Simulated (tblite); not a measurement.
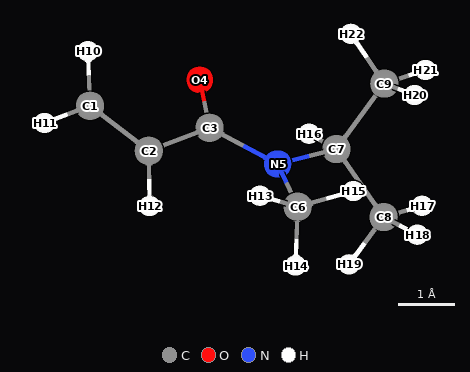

Fig. 1: The starting structure (ball-and-stick view, seen at a tilt; atoms are numbered from 1 in the order of the input). Bond lengths as drawn: C–C 1.35 to 1.52 Å, C–H 1.07 to 1.11 Å, C–N 1.40 to 1.47 Å and C–O 1.23 Å.

## Geometry relaxation, with input and output: C7H13NO

The run: geometry relaxation of C7H13NO. Method and program: GFN2-xTB geometry optimisation, gas phase (tblite 0.8.0).

### Log
```
step      E/eV     max force
  0    -777.83890    1.338
  1    -777.89932    1.108
  2    -777.92183    0.371
  3    -777.93577    0.365
  4    -777.94808    0.257
  5    -777.95346    0.184
  6    -777.95965    0.193
  7    -777.96284    0.203
  8    -777.96486    0.098
  9    -777.96619    0.085
 10    -777.96747    0.094
 11    -777.96871    0.099
 12    -777.96977    0.070
 13    -777.97056    0.064
 14    -777.97124    0.061
 15    -777.97194    0.065
 16    -777.97257    0.061
 17    -777.97307    0.044
 18    -777.97357    0.060
 19    -777.97425    0.086
 20    -777.97520    0.092
 21    -777.97628    0.077
 22    -777.97728    0.076
 23    -777.97816    0.068
 24    -777.97905    0.077
 25    -777.97997    0.082
 26    -777.98078    0.065
 27    -777.98147    0.062
 28    -777.98213    0.059
 29    -777.98279    0.075
 30    -777.98346    0.078
 31    -777.98416    0.056
 32    -777.98499    0.066
 33    -777.98595    0.075
 34    -777.98684    0.062
 35    -777.98752    0.059
 36    -777.98816    0.048
 37    -777.98894    0.081
 38    -777.98998    0.105
 39    -777.99113    0.083
 40    -777.99205    0.048
 41    -777.99269    0.054
 42    -777.99320    0.062
 43    -777.99369    0.066
 44    -777.99408    0.039
 45    -777.99435    0.055
 46    -777.99458    0.033
 47    -777.99483    0.036
 48    -777.99500    0.042
 49    -777.99519    0.031
 50    -777.99532    0.022
 51    -777.99544    0.026
 52    -777.99558    0.034
 53    -777.99572    0.039
 54    -777.99588    0.032
 55    -777.99605    0.031
 56    -777.99623    0.030
 57    -777.99643    0.035
 58    -777.99661    0.029
 59    -777.99676    0.025
 60    -777.99688    0.024
 61    -777.99701    0.029
 62    -777.99714    0.031
 63    -777.99726    0.026
 64    -777.99739    0.027
 65    -777.99756    0.037
 66    -777.99780    0.046
 67    -777.99808    0.046
 68    -777.99834    0.030
 69    -777.99852    0.027
 70    -777.99864    0.025
 71    -777.99874    0.022
 72    -777.99884    0.021
 73    -777.99889    0.021
 74    -777.99894    0.019
 75    -777.99898    0.016
 76    -777.99901    0.014
 77    -777.99904    0.013
 78    -777.99907    0.015
 79    -777.99911    0.016
 80    -777.99915    0.014
 81    -777.99920    0.014
 82    -777.99923    0.012
 83    -777.99926    0.011
 84    -777.99929    0.011
 85    -777.99932    0.013
 86    -777.99936    0.018
 87    -777.99941    0.022
 88    -777.99948    0.022
 89    -777.99955    0.020
 90    -777.99961    0.020
 91    -777.99968    0.021
 92    -777.99976    0.019
 93    -777.99984    0.019
 94    -777.99992    0.017
 95    -777.99998    0.015
 96    -778.00004    0.015
 97    -778.00009    0.018
 98    -778.00014    0.017
 99    -778.00019    0.020
100    -778.00025    0.020
101    -778.00031    0.018
102    -778.00037    0.019
103    -778.00045    0.022
104    -778.00054    0.021
105    -778.00062    0.020
106    -778.00070    0.018
107    -778.00078    0.018
108    -778.00087    0.027
109    -778.00097    0.030
110    -778.00106    0.021
111    -778.00113    0.016
112    -778.00118    0.015
113    -778.00123    0.016
114    -778.00126    0.013
115    -778.00128    0.007
116    -778.00130    0.008
117    -778.00131    0.008
118    -778.00133    0.008
119    -778.00134    0.008
120    -778.00135    0.008
121    -778.00136    0.007
122    -778.00137    0.007
123    -778.00138    0.008
124    -778.00139    0.009
125    -778.00141    0.009
126    -778.00143    0.013
127    -778.00145    0.011
128    -778.00147    0.009
129    -778.00148    0.008
130    -778.00150    0.009
131    -778.00151    0.009
132    -778.00152    0.009
133    -778.00153    0.008
134    -778.00155    0.010
135    -778.00157    0.013
136    -778.00159    0.012
137    -778.00162    0.013
138    -778.00164    0.013
139    -778.00167    0.017
140    -778.00171    0.016
141    -778.00174    0.011
142    -778.00177    0.009
143    -778.00179    0.009
144    -778.00180    0.009
145    -778.00181    0.006
146    -778.00182    0.006
147    -778.00183    0.005
148    -778.00183    0.005
149    -778.00184    0.005
150    -778.00185    0.005
151    -778.00185    0.006
152    -778.00186    0.006
153    -778.00186    0.005
154    -778.00187    0.006
155    -778.00188    0.008
156    -778.00189    0.008
157    -778.00190    0.007
158    -778.00191    0.007
159    -778.00192    0.006
160    -778.00193    0.007
161    -778.00193    0.007
162    -778.00194    0.006
163    -778.00195    0.007
164    -778.00196    0.008
165    -778.00197    0.009
166    -778.00198    0.007
167    -778.00199    0.008
168    -778.00200    0.007
169    -778.00201    0.007
170    -778.00201    0.007
171    -778.00202    0.007
172    -778.00203    0.007
173    -778.00204    0.006
174    -778.00205    0.005
175    -778.00205    0.006
176    -778.00206    0.004
177    -778.00206    0.005
178    -778.00206    0.004
179    -778.00207    0.003
180    -778.00207    0.004
181    -778.00207    0.004
182    -778.00207    0.003
```

### Trajectory as extended XYZ (Å, eV, eV/Å), 10 of the 12 frames kept, from step=0 to step=182
```
22
Properties=species:S:1:pos:R:3:forces:R:3 step=0 energy=-777.83890
C     3.6684    0.0372    0.4987   -1.3070  -0.2580  -0.1130
C     2.4671   -0.5131    0.2212    1.2580   0.3720   0.2610
C     1.2208    0.1397    0.6731   -0.9920   0.2590  -0.2270
O     1.2307    0.9456    1.5991   -0.3230  -0.5810  -0.5270
N     0.0456   -0.2187    0.0056    0.7060   0.2820   0.3480
C     0.0230   -0.8923   -1.2999   -0.0450   0.3170   0.7730
C    -1.2315    0.2840    0.5376    0.1430   0.0620   0.5470
C    -2.3720   -0.7183    0.3992   -0.3190  -0.4730  -0.3890
C    -1.5990    1.6274   -0.0756   -0.3480   0.6680  -0.0550
H     3.7289    0.9902    1.0249   -0.0380  -0.3910  -0.2660
H     4.5806   -0.4503    0.2096    0.0900   0.0340   0.0350
H     2.4094   -1.4827   -0.2572   -0.0350   0.1300   0.0000
H     0.9939   -0.8560   -1.7854    0.0350   0.0960   0.0900
H    -0.2605   -1.9345   -1.1457   -0.0850  -0.0610  -0.2010
H    -0.6954   -0.3932   -1.9567    0.0450  -0.1190   0.1530
H    -1.0996    0.4460    1.6303    0.3150  -0.0610  -0.4920
H    -3.2716   -0.3602    0.9180    0.4030  -0.0020  -0.1370
H    -2.6502   -0.8929   -0.6531    0.1340   0.1370   0.3740
H    -2.1033   -1.6876    0.8334    0.0070   0.2400  -0.0550
H    -1.7764    1.5467   -1.1476   -0.0300  -0.0770   0.0140
H    -2.5163    2.0376    0.3885    0.4710  -0.3120  -0.2050
H    -0.8031    2.3650    0.0698   -0.0860  -0.2630   0.0720
22
Properties=species:S:1:pos:R:3:forces:R:3 step=16 energy=-777.97257
C     3.6177    0.0310    0.4894    0.0210  -0.0040  -0.0190
C     2.4419   -0.5142    0.2187    0.0140  -0.0190   0.0110
C     1.1814    0.1347    0.6682    0.0450  -0.0260   0.0000
O     1.1681    0.8991    1.6200   -0.0220  -0.0220   0.0090
N     0.0446   -0.2102    0.0093    0.0030   0.0200   0.0020
C     0.0221   -0.8830   -1.2671    0.0000   0.0160  -0.0050
C    -1.2153    0.2948    0.5446   -0.0260   0.0030  -0.0170
C    -2.3404   -0.7237    0.3949   -0.0100  -0.0020   0.0050
C    -1.5908    1.6343   -0.0905   -0.0030  -0.0050   0.0030
H     3.6746    0.9847    0.9901   -0.0110  -0.0420  -0.0130
H     4.5469   -0.4472    0.2255   -0.0090   0.0350   0.0010
H     2.3675   -1.4769   -0.2659    0.0160  -0.0030   0.0270
H     0.9898   -0.8182   -1.7567    0.0370   0.0300   0.0040
H    -0.2535   -1.9359   -1.1611    0.0110  -0.0290   0.0200
H    -0.7042   -0.4021   -1.9209   -0.0530   0.0280  -0.0090
H    -1.0236    0.4663    1.6105   -0.0100   0.0060  -0.0250
H    -3.2189   -0.3578    0.9198   -0.0010  -0.0210   0.0130
H    -2.6075   -0.8691   -0.6492   -0.0140  -0.0070   0.0110
H    -2.0579   -1.6824    0.8237    0.0140   0.0140   0.0000
H    -1.7698    1.5301   -1.1594    0.0090  -0.0010   0.0190
H    -2.4949    2.0146    0.3770    0.0020   0.0330  -0.0240
H    -0.7883    2.3504    0.0671   -0.0110  -0.0040  -0.0130
22
Properties=species:S:1:pos:R:3:forces:R:3 step=33 energy=-777.98595
C     3.5850    0.0229    0.4642    0.0440  -0.0070   0.0170
C     2.4241   -0.5752    0.2511    0.0380   0.0100  -0.0350
C     1.1657    0.0584    0.7319    0.0660  -0.0340   0.0130
O     1.1578    0.7449    1.7410   -0.0640  -0.0020   0.0030
N     0.0421   -0.1860    0.0136   -0.0040   0.0080   0.0420
C     0.0377   -0.8388   -1.2725    0.0080   0.0250   0.0140
C    -1.2211    0.3253    0.5286   -0.0420   0.0310   0.0200
C    -2.3226   -0.7248    0.4188   -0.0190   0.0100   0.0070
C    -1.5918    1.6481   -0.1426   -0.0160   0.0090  -0.0180
H     3.6117    0.9848    0.9510    0.0250  -0.0210  -0.0170
H     4.5277   -0.4133    0.1771   -0.0230   0.0140  -0.0060
H     2.3670   -1.5480   -0.2158   -0.0430   0.0080   0.0050
H     0.9800   -0.6722   -1.7886    0.0420  -0.0010  -0.0190
H    -0.1385   -1.9144   -1.1784    0.0350  -0.0310   0.0040
H    -0.7569   -0.4162   -1.8833   -0.0220   0.0200  -0.0390
H    -1.0370    0.5343    1.5876    0.0390  -0.0210   0.0280
H    -3.1858   -0.4062    0.9966   -0.0140   0.0180  -0.0080
H    -2.6378   -0.8735   -0.6112   -0.0060   0.0070  -0.0010
H    -1.9755   -1.6741    0.8209   -0.0140   0.0080  -0.0010
H    -1.7654    1.5296   -1.2099   -0.0040  -0.0490  -0.0170
H    -2.4938    2.0530    0.3072   -0.0120  -0.0060   0.0110
H    -0.7831    2.3608    0.0006   -0.0150   0.0060  -0.0030
22
Properties=species:S:1:pos:R:3:forces:R:3 step=66 energy=-777.99780
C     3.5780   -0.0176    0.4346   -0.0050   0.0040  -0.0140
C     2.4073   -0.6118    0.2726    0.0150  -0.0050   0.0330
C     1.1577    0.0028    0.8029   -0.0100   0.0060   0.0080
O     1.1411    0.6080    1.8619   -0.0110  -0.0250  -0.0370
N     0.0466   -0.1678    0.0416   -0.0180   0.0060   0.0060
C     0.0931   -0.7652   -1.2716    0.0110  -0.0010  -0.0210
C    -1.2240    0.3474    0.5336   -0.0380   0.0210   0.0110
C    -2.3234   -0.7102    0.4555    0.0060  -0.0020  -0.0040
C    -1.6263    1.6314   -0.1942    0.0030  -0.0020  -0.0030
H     3.6373    0.9418    0.9219    0.0100  -0.0030  -0.0030
H     4.5013   -0.4504    0.0870   -0.0050  -0.0070   0.0160
H     2.3233   -1.5821   -0.1963    0.0050   0.0130  -0.0050
H     0.9975   -0.4585   -1.7968    0.0010   0.0080  -0.0280
H     0.0682   -1.8591   -1.2219   -0.0120   0.0110   0.0170
H    -0.7644   -0.4301   -1.8506    0.0070  -0.0010   0.0040
H    -1.0388    0.5906    1.5852    0.0140   0.0100   0.0100
H    -3.1959   -0.3668    1.0064    0.0240  -0.0100  -0.0180
H    -2.6226   -0.8978   -0.5734   -0.0060  -0.0050   0.0070
H    -1.9834   -1.6445    0.8962   -0.0030   0.0110   0.0110
H    -1.8168    1.4485   -1.2502   -0.0060  -0.0060   0.0080
H    -2.5307    2.0384    0.2506    0.0080  -0.0140  -0.0020
H    -0.8356    2.3725   -0.1071    0.0090  -0.0110   0.0060
22
Properties=species:S:1:pos:R:3:forces:R:3 step=82 energy=-777.99923
C     3.5790   -0.0329    0.4384    0.0000  -0.0030   0.0050
C     2.4031   -0.6159    0.2756    0.0050  -0.0040   0.0030
C     1.1543    0.0002    0.8045   -0.0040  -0.0020   0.0060
O     1.1341    0.5885    1.8725   -0.0030   0.0050  -0.0030
N     0.0464   -0.1548    0.0357   -0.0040  -0.0020   0.0050
C     0.0978   -0.7408   -1.2826    0.0000  -0.0010  -0.0040
C    -1.2259    0.3530    0.5322   -0.0100   0.0010  -0.0010
C    -2.3146   -0.7162    0.4676   -0.0010  -0.0010   0.0000
C    -1.6372    1.6295   -0.2021    0.0010  -0.0050   0.0010
H     3.6513    0.9268    0.9226    0.0000   0.0010   0.0070
H     4.4978   -0.4807    0.0981    0.0010   0.0010  -0.0030
H     2.3128   -1.5840   -0.1960    0.0060  -0.0060  -0.0080
H     0.9879   -0.4070   -1.8170    0.0020  -0.0010  -0.0010
H     0.1010   -1.8348   -1.2368   -0.0040   0.0000  -0.0040
H    -0.7742   -0.4256   -1.8503    0.0010   0.0020  -0.0030
H    -1.0357    0.6048    1.5815    0.0040   0.0010  -0.0060
H    -3.2033   -0.3599    0.9818    0.0090   0.0020   0.0040
H    -2.5883   -0.9482   -0.5593    0.0030   0.0030  -0.0010
H    -1.9785   -1.6288    0.9539    0.0040   0.0060   0.0020
H    -1.8419    1.4380   -1.2539   -0.0060  -0.0030   0.0090
H    -2.5347    2.0413    0.2516    0.0080   0.0000  -0.0040
H    -0.8414    2.3669   -0.1302   -0.0110   0.0050  -0.0030
22
Properties=species:S:1:pos:R:3:forces:R:3 step=99 energy=-778.00019
C     3.5800   -0.0535    0.4629    0.0060  -0.0020   0.0030
C     2.4045   -0.6286    0.2715    0.0050   0.0000   0.0050
C     1.1557   -0.0108    0.7983   -0.0040   0.0000   0.0100
O     1.1353    0.5646    1.8735   -0.0040   0.0000  -0.0040
N     0.0504   -0.1433    0.0214   -0.0020   0.0150   0.0020
C     0.1000   -0.7169   -1.3026    0.0010  -0.0040   0.0020
C    -1.2194    0.3629    0.5255   -0.0100   0.0130   0.0020
C    -2.2991   -0.7162    0.4911    0.0060   0.0050   0.0030
C    -1.6597    1.6242   -0.2175   -0.0010   0.0000  -0.0040
H     3.6465    0.8953    0.9689    0.0020   0.0050   0.0020
H     4.5031   -0.4953    0.1271    0.0030  -0.0080  -0.0040
H     2.3171   -1.5882   -0.2178   -0.0070   0.0060  -0.0160
H     0.9913   -0.3808   -1.8338   -0.0030   0.0010   0.0030
H     0.1005   -1.8113   -1.2676   -0.0030  -0.0040  -0.0010
H    -0.7715   -0.3944   -1.8673    0.0080   0.0040   0.0040
H    -1.0157    0.6323    1.5676   -0.0030  -0.0050   0.0040
H    -3.1926   -0.3512    0.9900   -0.0030   0.0030   0.0080
H    -2.5642   -0.9817   -0.5295   -0.0050  -0.0080  -0.0100
H    -1.9570   -1.6087    1.0084    0.0070  -0.0190   0.0010
H    -1.9004    1.4145   -1.2578    0.0010  -0.0040  -0.0020
H    -2.5450    2.0357    0.2599    0.0050   0.0060  -0.0060
H    -0.8701    2.3708   -0.1845    0.0020  -0.0050  -0.0020
22
Properties=species:S:1:pos:R:3:forces:R:3 step=115 energy=-778.00128
C     3.5861   -0.0775    0.4943    0.0010  -0.0040   0.0020
C     2.4045   -0.6242    0.2604   -0.0030  -0.0030   0.0060
C     1.1568   -0.0093    0.7932   -0.0010   0.0070  -0.0010
O     1.1354    0.5518    1.8761    0.0030   0.0010   0.0010
N     0.0533   -0.1234    0.0107    0.0010  -0.0020  -0.0010
C     0.0984   -0.6931   -1.3150   -0.0020  -0.0010  -0.0030
C    -1.2183    0.3736    0.5199    0.0050   0.0010   0.0010
C    -2.2813   -0.7231    0.5154    0.0050   0.0040   0.0020
C    -1.6820    1.6164   -0.2399    0.0010  -0.0040   0.0040
H     3.6603    0.8467    1.0434    0.0020  -0.0020  -0.0010
H     4.5057   -0.5210    0.1511    0.0050   0.0020   0.0020
H     2.3105   -1.5586   -0.2740    0.0010   0.0010  -0.0020
H     0.9996   -0.3742   -1.8393   -0.0040   0.0030  -0.0010
H     0.0729   -1.7875   -1.2853    0.0000   0.0000  -0.0010
H    -0.7611   -0.3465   -1.8836   -0.0060  -0.0040   0.0000
H    -1.0075    0.6602    1.5560   -0.0020   0.0060  -0.0010
H    -3.1756   -0.3623    1.0162   -0.0030  -0.0020   0.0010
H    -2.5510   -1.0143   -0.4973    0.0030   0.0040  -0.0030
H    -1.9188   -1.5994    1.0473   -0.0010  -0.0070  -0.0020
H    -1.9600    1.3803   -1.2653    0.0010   0.0040   0.0040
H    -2.5488    2.0440    0.2568   -0.0010  -0.0010  -0.0040
H    -0.8896    2.3607   -0.2532   -0.0040  -0.0040  -0.0040
22
Properties=species:S:1:pos:R:3:forces:R:3 step=148 energy=-778.00183
C     3.5953   -0.1031    0.5265   -0.0010  -0.0010   0.0010
C     2.4074   -0.6163    0.2506   -0.0020   0.0010  -0.0010
C     1.1628    0.0094    0.7769    0.0000  -0.0040   0.0010
O     1.1449    0.5810    1.8546    0.0000   0.0020  -0.0010
N     0.0555   -0.1100   -0.0005    0.0030   0.0030  -0.0030
C     0.0923   -0.6877   -1.3232   -0.0020   0.0010  -0.0010
C    -1.2157    0.3810    0.5156    0.0040  -0.0030   0.0000
C    -2.2690   -0.7251    0.5245   -0.0010   0.0010   0.0020
C    -1.6989    1.6143   -0.2476    0.0030  -0.0020   0.0000
H     3.6767    0.8023    1.1051   -0.0030  -0.0020  -0.0010
H     4.5130   -0.5563    0.1903    0.0000   0.0020   0.0010
H     2.3068   -1.5315   -0.3146    0.0000   0.0040  -0.0010
H     0.9771   -0.3521   -1.8652   -0.0020  -0.0010   0.0020
H     0.0906   -1.7822   -1.2870    0.0010   0.0030  -0.0020
H    -0.7842   -0.3638   -1.8789   -0.0020  -0.0010   0.0000
H    -0.9988    0.6770    1.5477   -0.0010  -0.0020   0.0010
H    -3.1573   -0.3762    1.0438   -0.0030   0.0010   0.0030
H    -2.5549   -1.0107   -0.4854    0.0010  -0.0020   0.0000
H    -1.8898   -1.6028    1.0425    0.0010   0.0010   0.0010
H    -1.9949    1.3678   -1.2653    0.0040  -0.0020  -0.0030
H    -2.5587    2.0423    0.2606    0.0010  -0.0010  -0.0010
H    -0.9107    2.3621   -0.2831    0.0010   0.0030   0.0010
22
Properties=species:S:1:pos:R:3:forces:R:3 step=165 energy=-778.00197
C     3.5954   -0.1091    0.5376   -0.0020   0.0030  -0.0010
C     2.4078   -0.6138    0.2442    0.0030  -0.0020   0.0000
C     1.1634    0.0116    0.7705    0.0070   0.0020  -0.0060
O     1.1474    0.5867    1.8465   -0.0050  -0.0040   0.0000
N     0.0547   -0.1097   -0.0046    0.0050  -0.0010   0.0000
C     0.0877   -0.6870   -1.3276    0.0010   0.0000   0.0020
C    -1.2149    0.3823    0.5145    0.0040  -0.0020   0.0000
C    -2.2667   -0.7251    0.5317    0.0000   0.0010  -0.0010
C    -1.6983    1.6136   -0.2513    0.0000   0.0010   0.0010
H     3.6724    0.7879    1.1299    0.0040  -0.0040   0.0000
H     4.5153   -0.5595    0.2035   -0.0070   0.0020   0.0010
H     2.3078   -1.5201   -0.3349    0.0010   0.0030  -0.0020
H     0.9643   -0.3420   -1.8770    0.0020   0.0010   0.0020
H     0.0986   -1.7814   -1.2916   -0.0010  -0.0020   0.0000
H    -0.7966   -0.3734   -1.8767   -0.0020  -0.0010   0.0030
H    -0.9947    0.6806    1.5453   -0.0020   0.0030  -0.0010
H    -3.1525   -0.3769    1.0559   -0.0010   0.0000   0.0000
H    -2.5581   -1.0143   -0.4757   -0.0010   0.0020  -0.0030
H    -1.8819   -1.6007    1.0492   -0.0030   0.0010   0.0020
H    -1.9850    1.3669   -1.2716    0.0010  -0.0030   0.0000
H    -2.5635    2.0383    0.2502   -0.0040  -0.0020   0.0030
H    -0.9129    2.3646   -0.2801    0.0020   0.0020  -0.0020
22
Properties=species:S:1:pos:R:3:forces:R:3 step=182 energy=-778.00207
C     3.5981   -0.1130    0.5463   -0.0020  -0.0010   0.0000
C     2.4105   -0.6085    0.2374    0.0000   0.0000  -0.0010
C     1.1654    0.0128    0.7661    0.0010   0.0010   0.0010
O     1.1494    0.5866    1.8428   -0.0010  -0.0010   0.0020
N     0.0550   -0.1106   -0.0065    0.0010   0.0000   0.0000
C     0.0853   -0.6888   -1.3292   -0.0010  -0.0010  -0.0010
C    -1.2135    0.3830    0.5141    0.0010   0.0020  -0.0010
C    -2.2672   -0.7225    0.5365    0.0020   0.0010   0.0000
C    -1.6992    1.6119   -0.2542    0.0000   0.0000   0.0010
H     3.6756    0.7725    1.1555   -0.0010  -0.0020  -0.0010
H     4.5176   -0.5613    0.2090   -0.0010   0.0020   0.0010
H     2.3119   -1.5036   -0.3589    0.0010   0.0000  -0.0010
H     0.9545   -0.3352   -1.8851   -0.0010   0.0000   0.0010
H     0.1069   -1.7829   -1.2926    0.0010  -0.0010   0.0020
H    -0.8061   -0.3851   -1.8722   -0.0020   0.0000   0.0000
H    -0.9913    0.6844    1.5435   -0.0010   0.0020  -0.0010
H    -3.1512   -0.3705    1.0613   -0.0020   0.0000  -0.0020
H    -2.5610   -1.0138   -0.4696   -0.0010  -0.0010  -0.0010
H    -1.8841   -1.5973    1.0564    0.0010  -0.0020   0.0010
H    -1.9778    1.3630   -1.2764    0.0000   0.0010   0.0010
H    -2.5706    2.0303    0.2419    0.0010   0.0010   0.0010
H    -0.9186    2.3682   -0.2784    0.0010  -0.0010  -0.0010
```

The run was set up as follows.

### Input file
```
{"job": {"xc": "GFN2-xTB", "basis": "xTB", "kind": "relax"}, "charge": 0, "multiplicity": 1}
C      3.668400     0.037200     0.498700
C      2.467100    -0.513100     0.221200
C      1.220800     0.139700     0.673100
O      1.230700     0.945600     1.599100
N      0.045600    -0.218700     0.005600
C      0.023000    -0.892300    -1.299900
C     -1.231500     0.284000     0.537600
C     -2.372000    -0.718300     0.399200
C     -1.599000     1.627400    -0.075600
H      3.728900     0.990200     1.024900
H      4.580600    -0.450300     0.209600
H      2.409400    -1.482700    -0.257200
H      0.993900    -0.856000    -1.785400
H     -0.260500    -1.934500    -1.145700
H     -0.695400    -0.393200    -1.956700
H     -1.099600     0.446000     1.630300
H     -3.271600    -0.360200     0.918000
H     -2.650200    -0.892900    -0.653100
H     -2.103300    -1.687600     0.833400
H     -1.776400     1.546700    -1.147600
H     -2.516300     2.037600     0.388500
H     -0.803100     2.365000     0.069800
```

The first line tells a small driver script what to run in tblite; the rest is the geometry in Å.

Run as:
```bash
OMP_NUM_THREADS=1 python <driver script> task.json out
```

### Summary

- outcome: converged
- total energy: −778.0021 eV
- hardware: 1 CPU thread, shared host
- wall time: 2 s
- peak memory: 0.18 GiB

Hardware used: one thread of Arm Neoverse N1. The machine was shared with other jobs.
